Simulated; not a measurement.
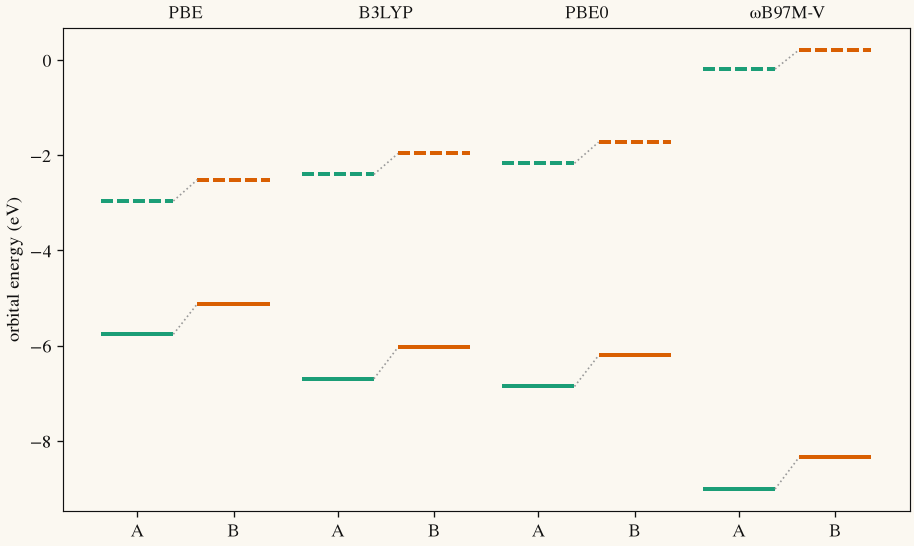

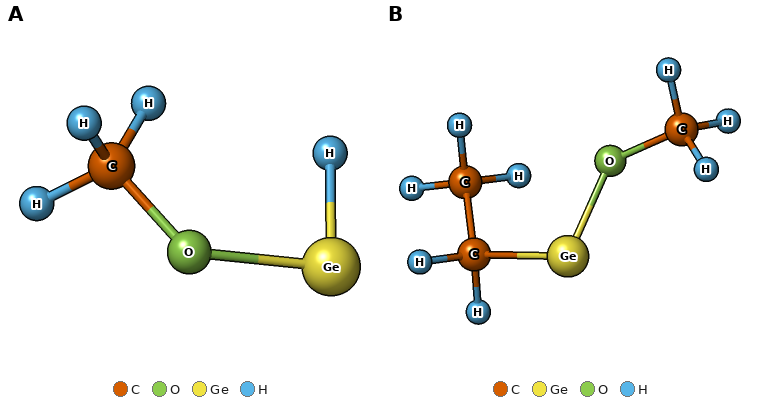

One change: A, CH₄GeO (SMILES C[O][GeH]), becomes B, C₃H₈GeO (SMILES C[CH2][Ge][O]C). H on Ge is replaced by C₂H₅. HOMO (solid) and LUMO (dashed) computed in def2-TZVPP at PBE0-D4/def2-TZVP geometries, both minima by their frequencies, gas phase. Empty levels above zero depend strongly on the basis.

### What does the change do to HOMO and LUMO?

PBE: the HOMO rises by 0.64 eV, the LUMO rises by 0.45 eV, and the separation goes from 2.80 to 2.61 eV. B3LYP: the HOMO rises by 0.66 eV, the LUMO rises by 0.44 eV, and the separation goes from 4.29 to 4.07 eV. PBE0: the HOMO rises by 0.65 eV, the LUMO rises by 0.44 eV, and the separation goes from 4.69 to 4.48 eV. ωB97M-V: the HOMO rises by 0.67 eV, the LUMO rises by 0.40 eV, and the separation goes from 8.82 to 8.55 eV.

### Do the functionals agree on the effect?

They agree on the direction for both levels; the HOMO shift lies between 0.64 and 0.67 eV and the LUMO shift between 0.40 and 0.45 eV, while the separations themselves differ by up to 6.0 eV between functionals.

Note: one conformer of each flexible molecule.
